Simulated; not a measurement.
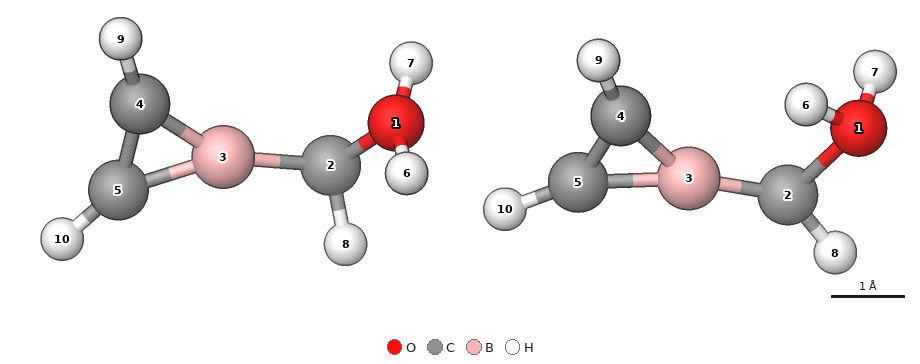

Two geometries of C$_{3}$H$_{5}$BO, drawn at one scale. One is the start of a relaxation, the other its converged end. Style: ball-and-stick. Shown at a tilt.

All numbers below come from RKS PBE/def2-SVP. Settings: no spin polarisation; force threshold 0.02 eV/Å; at most 50 steps.

Question: Which of the two is the end point?

Answer: The right one is the relaxed one. The run was meant to prepare an end point of a later path (hydrogen shift) calculation, from a guessed geometry; whether the relaxed structure still is that end point isn't judged here. H6 moves most after the best rigid fit: 1.26 Å. Largest moves by element: H 1.26 Å, C 0.41 Å, B 0.33 Å, O 0.12 Å. Near-neighbour distances that change, for instance: O1–C2 1.363 → 1.626 Å, C2–B3 1.583 → 1.449 Å, O1–H6 1.053 → 0.996 Å, C4–H9 1.151 → 1.102 Å. Among the angles between lasting bonds that change: H6–O1–H7 154.2° → 104.6°, B3–C2–H8 107.8° → 141.2°, B3–C4–H9 143.7° → 159.2°. After 25 accepted moves (29 points after the start) the energy has fallen by 217.9 kJ/mol. The largest force component goes from 5.8 to 0.014 eV/Å. The line search rejected the trial steps at points 7, 13, 17, 20 of the run, counted from 0. The forces were under the threshold at step 11 (counted from 0), but the run went on from there.

The PBE/def2-SVP relaxation behind this (10 atoms in its input) took 41 s of wall time on 2 threads of Intel Xeon 6975P-C (Granite Rapids), with a peak memory of 0.14 GiB. The command was `dft run input.yaml --threads 2 --pin off --max-ram 3072MiB --backend cpu --events-out ev --progress --plain --runs-dir out`. The host was shared with other jobs. The program was a development build.
